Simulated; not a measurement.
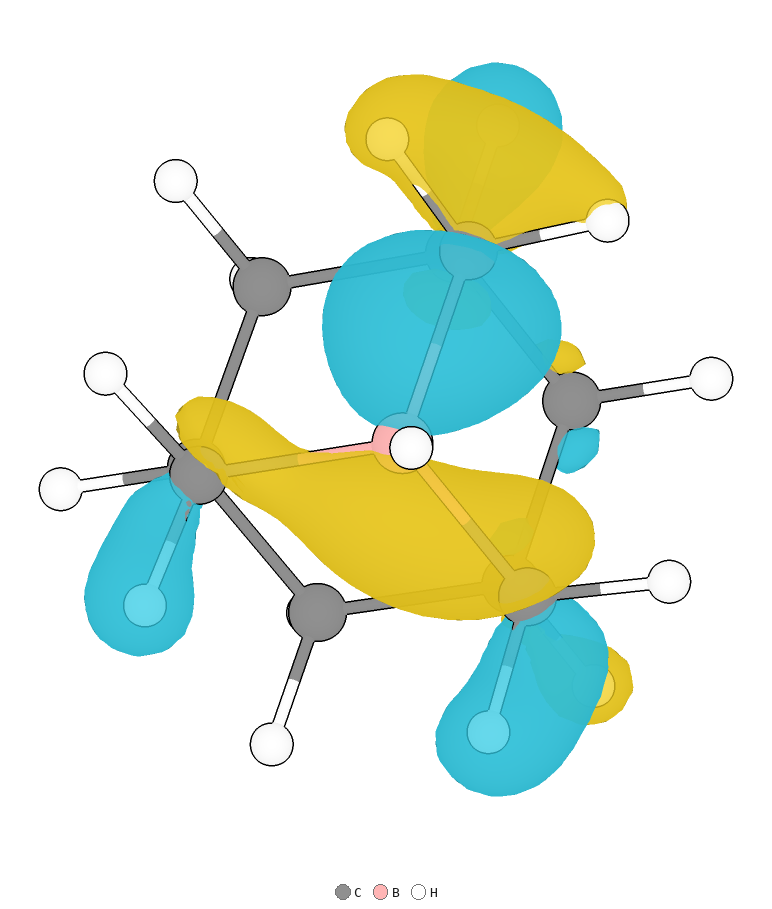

Figure. C9H16B (charge −1). The HOMO at ±0.15 Å⁻³ᐟ² (yellow and cyan are the two phases), seen across its widest extent.

Geometry: PBE-D4/def2-SVP; not at a stationary point (largest force 0.5 eV/Å).

Computed with RKS PBE0-D4/def2-TZVP.

Input

```
crystal:
  periodic: [false, false, false]
  atoms:
    - {symbol: C, position_ang: [0.012123, -1.767078, -0.003488]}
    - {symbol: C, position_ang: [-0.035393, -0.037549, -1.851453]}
    - {symbol: C, position_ang: [-1.767141, 0.002554, -0.005397]}
    - {symbol: C, position_ang: [0.009138, 0.011019, 1.767096]}
    - {symbol: C, position_ang: [-0.038200, 1.851449, 0.029532]}
    - {symbol: C, position_ang: [1.851560, -0.028138, 0.031288]}
    - {symbol: C, position_ang: [-0.894275, -0.900083, -0.903997]}
    - {symbol: C, position_ang: [0.910391, -0.891235, 0.896585]}
    - {symbol: B, position_ang: [0.944370, 0.948632, -0.951362]}
    - {symbol: C, position_ang: [-0.897144, 0.906434, 0.894758]}
    - {symbol: H, position_ang: [0.648574, -2.425502, -0.638122]}
    - {symbol: H, position_ang: [-0.615485, -2.441413, 0.628856]}
    - {symbol: H, position_ang: [0.553882, -0.711571, -2.521302]}
    - {symbol: H, position_ang: [-0.711877, 0.547271, -2.522716]}
    - {symbol: H, position_ang: [-2.438868, -0.628010, 0.626778]}
    - {symbol: H, position_ang: [-2.428156, 0.634870, -0.641466]}
    - {symbol: H, position_ang: [-0.618707, -0.619608, 2.442839]}
    - {symbol: H, position_ang: [0.643353, 0.649368, 2.424085]}
    - {symbol: H, position_ang: [-0.714650, 2.519468, -0.559027]}
    - {symbol: H, position_ang: [0.549297, 2.524799, 0.701606]}
    - {symbol: H, position_ang: [2.523630, -0.701619, -0.556058]}
    - {symbol: H, position_ang: [2.521252, 0.563534, 0.703359]}
    - {symbol: H, position_ang: [-1.576458, -1.586632, -1.468402]}
    - {symbol: H, position_ang: [1.479793, -1.571562, 1.580848]}
    - {symbol: H, position_ang: [1.670271, 1.677860, -1.682585]}
    - {symbol: H, position_ang: [-1.581311, 1.472751, 1.577749]}
basis:
  gaussian: {orbitals: def2-TZVP, fitting: {mean_field: def2-universal-jkfit}, initial_orbitals: start.molden}
total_charge: -1
hamiltonian: {xc: pbe0, dispersion: d4}
scf: {omitted_lower_state_checks: [starts]}
output: {forces: true, orbitals: {seedname: orbitals}}
```

Command:

```sh
dft run in.yaml --threads 2 --pin off --events-out ev --progress --plain --max-ram 32768MiB --backend cuda --devices 0, --max-vram 18GiB
```

Q: Where does this orbital lie, and at what energy?

A: By Hirshfeld shares it lies mainly on C6 (about 25 %), B9 (about 20 %), C5 (about 10 %) and C2 (about 10 %). It is one of a degenerate set, so its orientation is arbitrary. Its energy is −2.03 eV.

Timing: the PBE0-D4/def2-TZVP single point behind this (26 atoms in its input) took 5.5 s on one NVIDIA H100 GPU, with 2 threads of AMD EPYC 7R13. The host and GPU were shared, and the program was a development build.
